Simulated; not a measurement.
# The atoms of NaFeSi₂O₆ glass

A NaFeSi₂O₆ glass at 2.76 g/cm³. The cell comes from a melt at 4500 K, run with the pair potential of Pedone and co-workers (2006) and cooled to 300 K at 10 K/ps. After that the atoms were relaxed with LDA in the fixed cell. At this density LDA finds a pressure of −3.9 GPa: the cell would rather shrink. The frame is the periodic cell; solids at its faces reach over the edge.

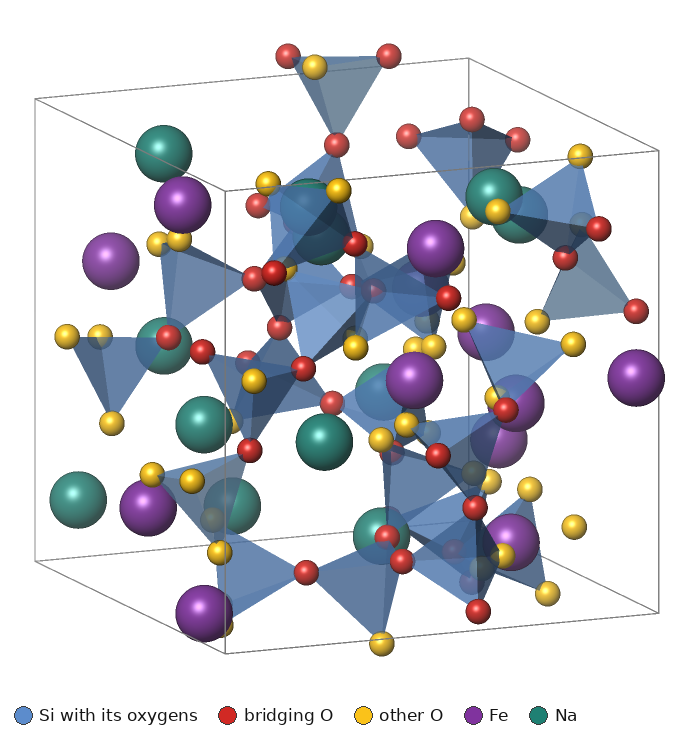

Each solid has a Si atom inside and that atom's oxygens at its corners. 27 of the 72 oxygens (red) bridge: they belong to two or more such atoms. The other 45 (yellow) don't. Neighbouring polyhedra share one corner each, never an edge.

Unless a measurement is named, the values are calculated.

Cost of the run (relaxation of atoms, LDA, spin-polarised, NaFeSi2O6, 120 atoms, k-mesh 1×1×1, cutoff 420 eV): 8.1 min of wall time on 4 threads of Intel Xeon 6975P-C (Granite Rapids), shared host.
